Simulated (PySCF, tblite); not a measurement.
# C4H4O2: bond homolysis, EPR parameters

Wanted: bond homolysis, EPR parameters for C4H4O2 (`COc1cc1=O`).

Computed with tblite 0.8.0 and PySCF 2.14.0 and routines of our own; the level stands in each step. Atoms count from 0.

### Step 1. The system as given

10 atoms, charge 0, multiplicity 1; geometry from: start built from the parent or by distance geometry.

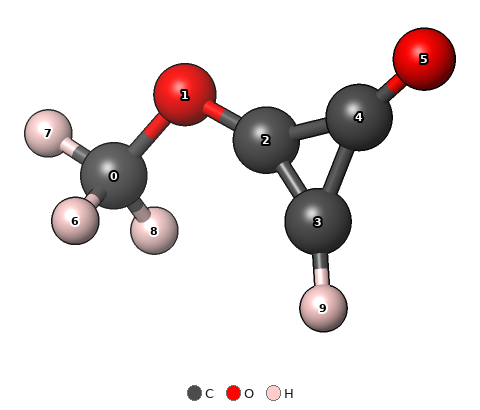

The starting geometry (carbon dark grey, oxygen red, hydrogen pink).

### Step 2. Geometry optimisation with GFN2-xTB

Job settings and geometry (Å):

```
{"job": {"kind": "relax", "xc": "GFN2-xTB", "basis": "xTB"}, "charge": 0, "multiplicity": 1}
C     -1.655200    -0.007000     0.104500
O     -0.659100     0.716000    -0.602700
C      0.567100     0.264700    -0.272100
C      1.364300    -0.517100     0.357700
C      1.919200     0.442200    -0.506300
O      2.834800     0.950100    -1.031500
H     -1.571800     0.128300     1.183200
H     -2.625300     0.424700    -0.188400
H     -1.651300    -1.071000    -0.156500
H      1.494900    -1.321600     1.066900
```

Started as:

```bash
$ OMP_NUM_THREADS=1 python redox_run.py task.json out
```

This one command runs all jobs of the session in turn.

Log:

```text
step      E/eV     max force
  0    -506.71813    7.280
  1    -506.55803    8.212
  2    -507.02681    2.367
  3    -507.00416    3.607
  4    -507.07083    0.392
  5    -507.07798    0.340
  6    -507.09077    0.187
  7    -507.09323    0.176
  8    -507.09879    0.183
  9    -507.10106    0.155
 10    -507.10285    0.088
 11    -507.10329    0.043
 12    -507.10344    0.037
 13    -507.10353    0.030
 14    -507.10364    0.030
 15    -507.10370    0.022
 16    -507.10375    0.021
 17    -507.10381    0.024
 18    -507.10392    0.033
 19    -507.10410    0.047
 20    -507.10431    0.047
 21    -507.10445    0.030
 22    -507.10453    0.024
 23    -507.10459    0.023
 24    -507.10464    0.025
 25    -507.10468    0.017
 26    -507.10469    0.005
```

The steps of the relaxation: (the energy doesn't fall at every step)

| step | energy from step 0 (eV) | largest force (eV/Å) |
| --- | --- | --- |
| 0 | 0.0000 | 7.2800 |
| 1 | 0.1601 | 8.2122 |
| 2 | -0.3087 | 2.3666 |
| 3 | -0.2860 | 3.6069 |
| 4 | -0.3527 | 0.3922 |
| 5 | -0.3599 | 0.3402 |
| 6 | -0.3726 | 0.1870 |
| 7 | -0.3751 | 0.1756 |
| 8 | -0.3807 | 0.1833 |
| 9 | -0.3829 | 0.1549 |
| 10 | -0.3847 | 0.0880 |
| 11 | -0.3852 | 0.0426 |
| 12 | -0.3853 | 0.0369 |
| 13 | -0.3854 | 0.0304 |
| 14 | -0.3855 | 0.0297 |
| 15 | -0.3856 | 0.0217 |
| 16 | -0.3856 | 0.0209 |
| 17 | -0.3857 | 0.0243 |
| 18 | -0.3858 | 0.0328 |
| 19 | -0.3860 | 0.0473 |
| 20 | -0.3862 | 0.0474 |
| 21 | -0.3863 | 0.0301 |
| 22 | -0.3864 | 0.0241 |
| 23 | -0.3865 | 0.0225 |
| 24 | -0.3865 | 0.0250 |
| 25 | -0.3865 | 0.0169 |
| 26 | -0.3866 | 0.0054 |

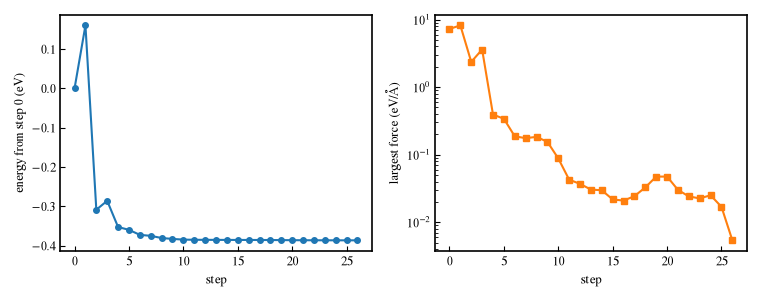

Energy and largest force along the relaxation.

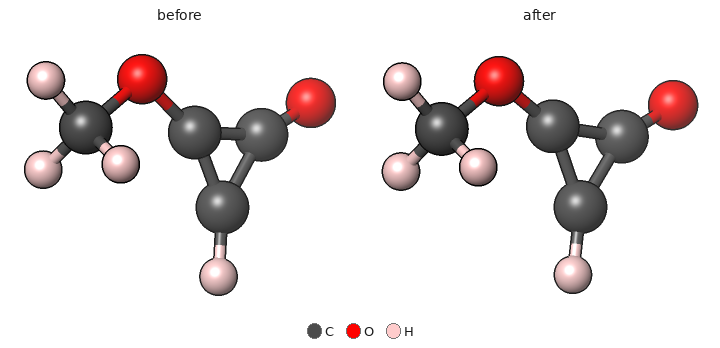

The geometry before (left) and after (right).

Distances of close pairs at the start and the end, largest changes first:

```
 bond  before (Å)  after (Å)  change (Å)
C2–C3       1.282      1.361      +0.080
C2–C4       1.384      1.444      +0.061
O1–C2       1.348      1.305      -0.042
C4–O5       1.171      1.192      +0.021
C0–H7       1.101      1.087      -0.014
C3–H9       1.080      1.067      -0.014
C3–C4       1.405      1.417      +0.012
C0–O1       1.420      1.428      +0.008
```

The next job starts from the end point, and lists it.

### Step 3. Harmonic vibrations with GFN2-xTB

Job settings and geometry (Å):

```
{"job": {"kind": "ir", "xc": "GFN2-xTB", "basis": "xTB"}, "charge": 0, "multiplicity": 1}
C     -1.691230    -0.020800     0.125025
O     -0.678855     0.699745    -0.577776
C      0.554307     0.341747    -0.342694
C      1.363346    -0.504067     0.352785
C      1.986035     0.429958    -0.512701
O      2.928162     0.945646    -1.029798
H     -1.565834     0.096546     1.203678
H     -2.641189     0.405703    -0.188249
H     -1.655232    -1.081668    -0.132353
H      1.418257    -1.303501     1.057027
```

Log:

```text
mode    cm-1     km/mol
  1      91.6      0.20
  2     127.6      0.18
  3     173.9      2.01
  4     363.3      6.07
  5     399.0     10.53
  6     549.0      6.52
  7     560.0     23.03
  8     717.5     52.96
  9     762.8     32.87
 10     881.6      8.91
 11     987.4     42.41
 12    1042.3      5.67
 13    1111.9      1.15
 14    1148.8      4.31
 15    1189.3     91.50
 16    1386.9      0.84
 17    1452.9     11.35
 18    1459.0      4.79
 19    1674.3    697.73
 20    2094.6    742.02
 21    2976.2     20.97
 22    2983.7     18.26
 23    3046.8      3.58
 24    3172.3      2.63
ZPE 181.548  H(298)-E 200.588  G(298)-E 103.175 kJ/mol  S 326.72 J/(mol K)
```

Which atoms move in the most intense modes:

| cm⁻¹ | km/mol | atoms |
| --- | --- | --- |
| 560 | 23.0 | C4 57 %, O5 13 %, C2 13 % |
| 718 | 53.0 | H9 69 %, C3 24 % |
| 763 | 32.9 | O1 32 %, H9 25 %, C4 16 % |
| 987 | 42.4 | C0 38 %, O1 35 % |
| 1189 | 91.5 | C2 38 %, C3 32 %, O1 21 % |
| 1674 | 697.7 | C2 55 %, C3 21 % |
| 2095 | 742.0 | C4 64 %, O5 19 %, C2 10 % |
| 2976 | 21.0 | H6 46 %, H8 45 % |

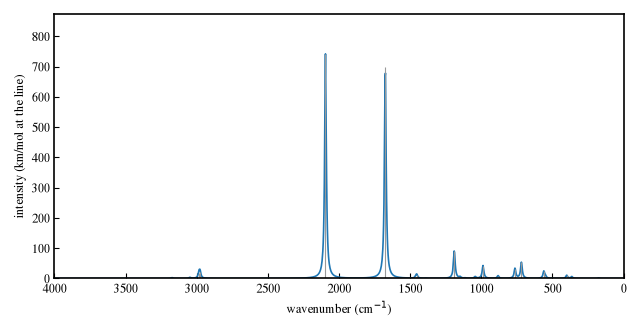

The infrared spectrum from these modes, unscaled. Lines are broadened to a width of 14 cm⁻¹ (Lorentzian).

### Step 4. Optimising the geometry at PBE0-D3(BJ)/def2-SVP

The job, as its differences from that of step 3:

```diff
@@ -1,2 +1,2 @@
-{"job": {"kind": "ir", "xc": "GFN2-xTB", "basis": "xTB"}, "charge": 0, "multiplicity": 1}
+{"job": {"xc": "PBE0", "basis": "def2-SVP", "d3": "d3bj", "grid": 1, "kind": "geom"}, "charge": 0, "multiplicity": 1}
 C     -1.691230    -0.020800     0.125025
```

Log:

```text
step   0  E = -304.61576339  max force = 0.013987
step   1  E = -304.61644262  max force = 0.005866
step   2  E = -304.61666173  max force = 0.002948
step   3  E = -304.61681406  max force = 0.001839
step   4  E = -304.61685509  max force = 0.001407
step   5  E = -304.61690905  max force = 0.001488
step   6  E = -304.61692416  max force = 0.001401
step   7  E = -304.61693351  max force = 0.000870
step   8  E = -304.61693858  max force = 0.000923
step   9  E = -304.61694227  max force = 0.000775
step  10  E = -304.61694484  max force = 0.000547
step  11  E = -304.61694770  max force = 0.000466
step  12  E = -304.61695220  max force = 0.000720
step  13  E = -304.61695854  max force = 0.000790
step  14  E = -304.61696328  max force = 0.000459
step  15  E = -304.61696477  max force = 0.000174
optimisation converged
```

It took 2 min on 1 thread of AMD EPYC, shared host.

Along the way:

```csv
step,energy from step 0 (eV),largest force component (eV/Å)
0,0.0000,0.7192
1,-0.0185,0.3016
2,-0.0244,0.1516
3,-0.0286,0.0946
4,-0.0297,0.0724
5,-0.0312,0.0765
6,-0.0316,0.0720
7,-0.0318,0.0447
8,-0.0320,0.0475
9,-0.0321,0.0399
10,-0.0321,0.0281
11,-0.0322,0.0240
12,-0.0323,0.0370
13,-0.0325,0.0406
14,-0.0327,0.0236
15,-0.0327,0.0089
```

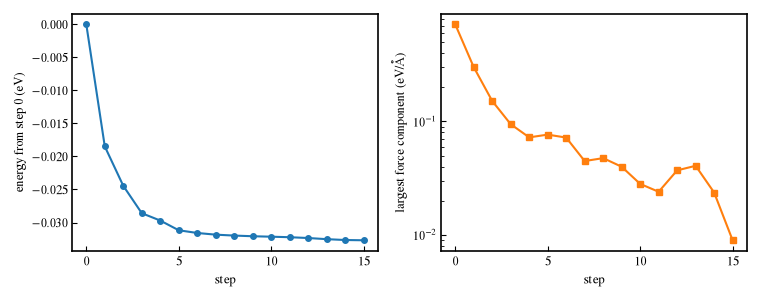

Energy and force, step by step.

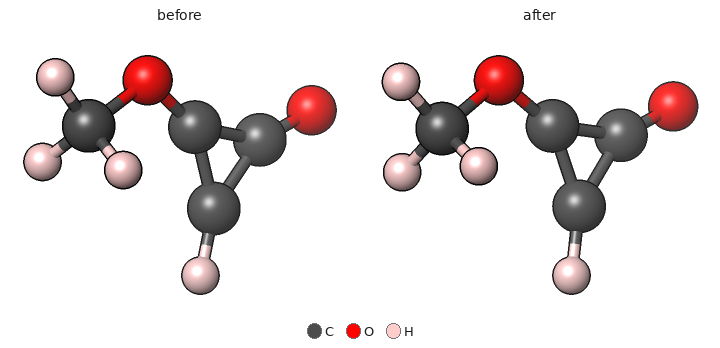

Before and after, at one scale.

Distances of close pairs at the start and the end, largest changes first:

```
 bond  before (Å)  after (Å)  change (Å)
C3–H9       1.067      1.091      +0.025
C3–C4       1.417      1.435      +0.018
C0–H8       1.092      1.101      +0.009
C0–H6       1.092      1.101      +0.009
C2–C3       1.361      1.353      -0.009
C0–H7       1.087      1.096      +0.008
C4–O5       1.192      1.198      +0.006
C2–C4       1.444      1.439      -0.006
```

The final coordinates are the input of the step that follows.

```
                         at the end point                 value
  point group (found at 0.08 Å tolerance)                    Cs
rotational constants (GHz, main isotopes)  13.875, 2.142, 1.878
                        dipole moment (D)                  5.74
```

### Step 5. Single point (C₄H₄O₂): M06-2X/def2-TZVP

Geometry: PBE0-D3(BJ)/def2-SVP.

Job settings and geometry (Å):

```
{"job": {"kind": "sp", "xc": "M06-2X", "basis": "def2-TZVP", "grid": 3}, "charge": 0, "multiplicity": 1}
C     -1.678335    -0.126152     0.072545
O     -0.706105     0.604519    -0.665390
C      0.535897     0.353652    -0.355530
C      1.359355    -0.369285     0.437536
C      1.955692     0.533628    -0.504994
O      2.911064     1.042294    -1.017903
H     -1.608960     0.111645     1.145611
H     -2.658808     0.178057    -0.310560
H     -1.542366    -1.209224    -0.073652
H      1.451152    -1.115266     1.228791
```

Log:

```text
coarse grid: 40968 points
cycle   1  E = -305.0283202658  dE =  1.478e+00  |g| = 8.462e-01  |ddm| = 2.754e+00
cycle   2  E = -304.7913351449  dE =  2.370e-01  |g| = 1.444e+00  |ddm| = 3.531e+00
cycle   3  E = -305.1743189791  dE = -3.830e-01  |g| = 1.007e-01  |ddm| = 2.473e+00
cycle   4  E = -305.1758988503  dE = -1.580e-03  |g| = 5.898e-02  |ddm| = 1.042e-01
cycle   5  E = -305.1765354224  dE = -6.366e-04  |g| = 1.223e-02  |ddm| = 6.085e-02
cycle   6  E = -305.1765702499  dE = -3.483e-05  |g| = 4.050e-03  |ddm| = 1.602e-02
cycle   7  E = -305.1765750309  dE = -4.781e-06  |g| = 1.537e-03  |ddm| = 1.472e-02
final grid: 123872 points
cycle   8  E = -305.1775226503  dE = -6.259e-06  |g| = 1.929e-03  |ddm| = 1.911e-02
cycle   9  E = -305.1775219657  dE =  6.845e-07  |g| = 2.900e-03  |ddm| = 4.631e-03
cycle  10  E = -305.1775234678  dE = -1.502e-06  |g| = 1.906e-04  |ddm| = 2.907e-03
cycle  11  E = -305.1775234760  dE = -8.229e-09  |g| = 1.582e-04  |ddm| = 2.957e-04
cycle  12  E = -305.1775234818  dE = -5.788e-09  |g| = 3.191e-05  |ddm| = 2.837e-04
converged SCF energy = -305.1775234818
```

Wall time 45 s (1 thread of AMD EPYC, shared host); peak memory 0.65 GiB.

Orbitals, density, ELF and potential are computed afterwards from the orbital file.

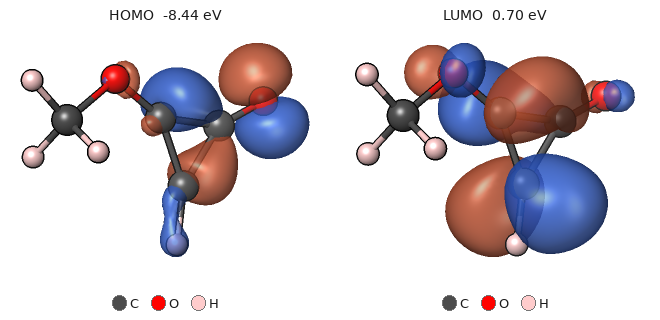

Frontier orbitals at M06-2X/def2-TZVP; each surface holds 70 % of the orbital's density, blue and red mark the sign.

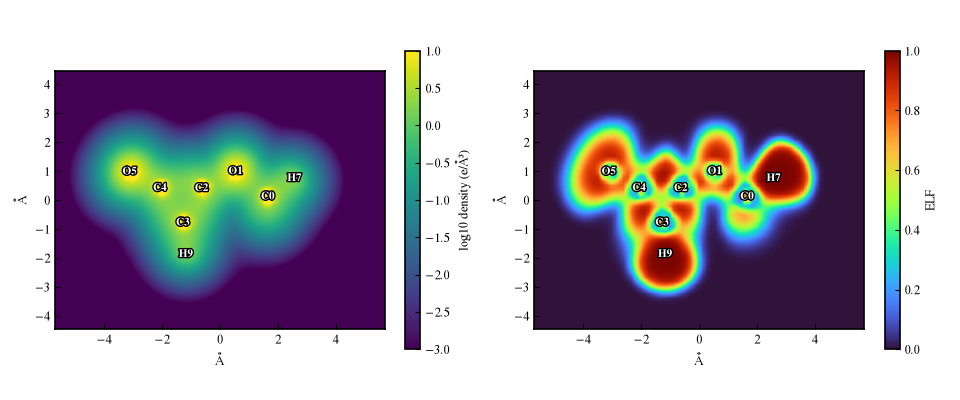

Density (left) and ELF (right) in a plane through or near 8 of the atoms.

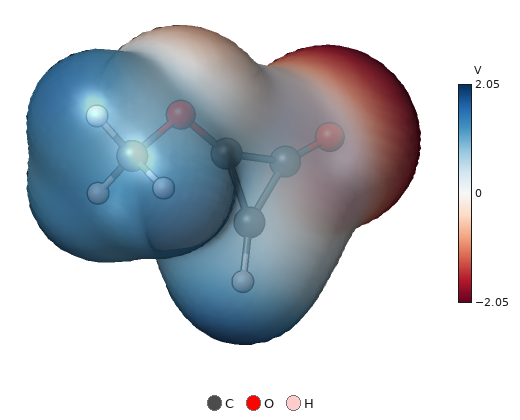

The potential that a unit positive charge feels on the 0.002 e/bohr³ surface, from -2.05 V near O5 to 1.64 V near H9.

### Step 6. Geometry optimisation with GFN2-xTB

This step treats CH3O radical, labelled `C[O]` (the label fixes atoms and charge, not where charge and spin sit).

Job settings and geometry (Å):

```
{"job": {"kind": "relax", "xc": "GFN2-xTB", "basis": "xTB"}, "charge": 0, "multiplicity": 2}
C     -1.662100    -0.132300     0.067300
O     -0.716800     0.613200    -0.688400
H     -1.591500     0.104000     1.148800
H     -2.661300     0.192700    -0.331200
H     -1.545600    -1.213100    -0.062300
```

Log:

```text
step      E/eV     max force
  0    -207.23225    3.228
  1    -207.41261    0.889
  2    -207.42637    0.429
  3    -207.43093    0.226
  4    -207.43760    0.222
  5    -207.44041    0.247
  6    -207.44329    0.126
  7    -207.44375    0.037
  8    -207.44387    0.038
  9    -207.44395    0.040
 10    -207.44409    0.039
 11    -207.44416    0.032
 12    -207.44420    0.020
 13    -207.44424    0.029
 14    -207.44436    0.060
 15    -207.44457    0.142
 16    -207.44495    0.128
 17    -207.44626    0.125
 18    -207.44680    0.080
 19    -207.44708    0.019
 20    -207.44710    0.010
 21    -207.44710    0.008
```

Relaxation path:

```csv
step,energy from step 0 (eV),largest force (eV/Å)
0,0.0000,3.2282
1,-0.1804,0.8886
2,-0.1941,0.4285
3,-0.1987,0.2263
4,-0.2054,0.2217
5,-0.2082,0.2467
6,-0.2110,0.1258
7,-0.2115,0.0375
8,-0.2116,0.0382
9,-0.2117,0.0398
10,-0.2118,0.0387
11,-0.2119,0.0315
12,-0.2120,0.0196
13,-0.2120,0.0290
14,-0.2121,0.0598
15,-0.2123,0.1416
16,-0.2127,0.1277
17,-0.2140,0.1248
18,-0.2146,0.0803
19,-0.2148,0.0187
20,-0.2149,0.0099
21,-0.2149,0.0085
```

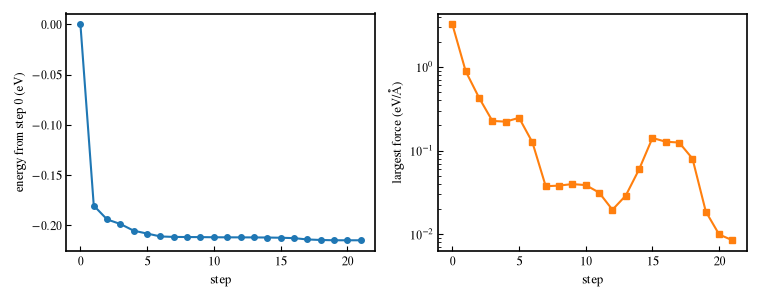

Energy and force, step by step.

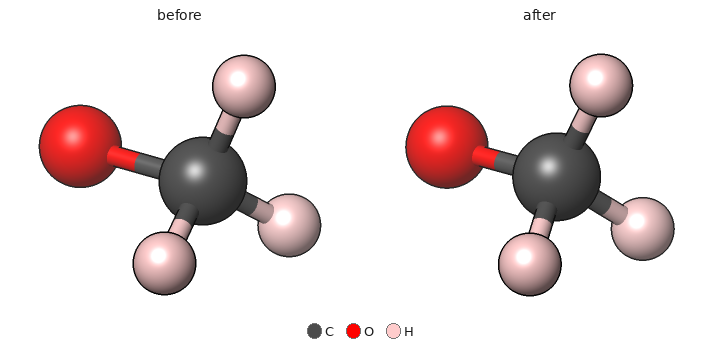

The geometry before (left) and after (right).

Close pairs (by a distance rule), those that changed most:

```csv
bond,before (Å),after (Å),change (Å)
C0–O1,1.421,1.312,-0.110
C0–H4,1.095,1.115,+0.021
C0–H3,1.124,1.115,-0.008
C0–H2,1.109,1.104,-0.005
```

The end geometry stands in the next job.

### Step 7. Vibrational analysis with GFN2-xTB

Job settings and geometry (Å):

```
{"job": {"kind": "ir", "xc": "GFN2-xTB", "basis": "xTB"}, "charge": 0, "multiplicity": 2}
C     -1.629709    -0.075844     0.065650
O     -0.733056     0.556238    -0.653255
H     -1.590991     0.127593     1.150018
H     -2.656174     0.132042    -0.317837
H     -1.567400    -1.175479    -0.110391
```

Log:

```text
mode    cm-1     km/mol
  1     460.4    325.56
  2    1009.5     49.30
  3    1196.1     26.01
  4    1225.5     55.43
  5    1299.7     56.62
  6    1413.0     13.59
  7    2623.1      9.70
  8    2707.4     15.17
  9    2826.1     53.64
ZPE 88.289  H(298)-E 99.100  G(298)-E 27.983 kJ/mol  S 238.53 J/(mol K)
```

Which atoms move in the most intense modes:

```csv
cm⁻¹,km/mol,atoms
460,325.6,"H2 27 %, C0 25 %, H4 22 %, H3 22 %"
1010,49.3,"C0 26 %, H4 26 %, H3 25 %, H2 17 %"
1196,26.0,"C0 34 %, H4 22 %, H3 21 %, O1 15 %"
1226,55.4,"H3 35 %, H4 34 %, H2 31 %"
1300,56.6,"O1 32 %, H4 26 %, H3 26 %, C0 16 %"
1413,13.6,"H2 61 %, H3 15 %, H4 15 %"
2707,15.2,"H3 47 %, H4 47 %"
2826,53.6,H2 93 %
```

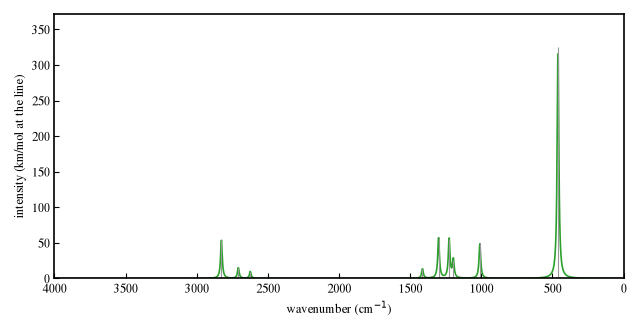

The infrared spectrum from these modes, unscaled. Lines are broadened to a width of 14 cm⁻¹ (Lorentzian).

### Step 8. Optimising the geometry at PBE0-D3(BJ)/def2-SVP

This step treats CH3O radical, labelled `C[O]` (the label fixes atoms and charge, not where charge and spin sit).

Job settings and geometry (Å):

```
{"job": {"xc": "PBE0", "basis": "def2-SVP", "d3": "d3bj", "grid": 1, "kind": "geom"}, "charge": 0, "multiplicity": 2}
C     -1.629709    -0.075844     0.065650
O     -0.733056     0.556238    -0.653255
H     -1.590991     0.127593     1.150018
H     -2.656174     0.132042    -0.317837
H     -1.567400    -1.175479    -0.110391
```

Log:

```text
step   0  E = -114.83133908  max force = 0.019263
step   1  E = -114.83245968  max force = 0.001398
step   2  E = -114.83247061  max force = 0.000411
optimisation converged
```

It took 4 s on 1 thread of AMD EPYC, shared host.

The steps of the relaxation:

```
step  energy from step 0 (eV)  largest force component (eV/Å)
   0                   0.0000                          0.9905
   1                  -0.0305                          0.0719
   2                  -0.0308                          0.0211
```

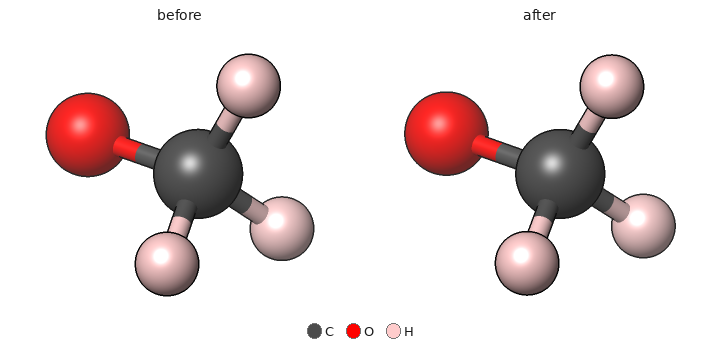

The geometry before (left) and after (right).

Distances of close pairs at the start and the end, largest changes first:

```
 bond  before (Å)  after (Å)  change (Å)
C0–O1       1.312      1.349      +0.037
C0–H2       1.104      1.110      +0.006
C0–H3       1.115      1.114      -0.001
C0–H4       1.115      1.114      -0.001
```

The end geometry:

| atom | x (Å) | y (Å) | z (Å) |
| --- | --- | --- | --- |
| C0 | -1.6406 | -0.0836 | 0.0690 |
| O1 | -0.7210 | 0.5728 | -0.6678 |
| H2 | -1.6157 | 0.1137 | 1.1607 |
| H3 | -2.6595 | 0.1414 | -0.3217 |
| H4 | -1.5418 | -1.1795 | -0.1073 |

```csv
at the end point,value
"rotational constants (GHz, main isotopes)","156.5, 28.380, 28.118"
dipole moment (D),2.01
⟨S²⟩,0.753
```

[end of part 1 of 4]
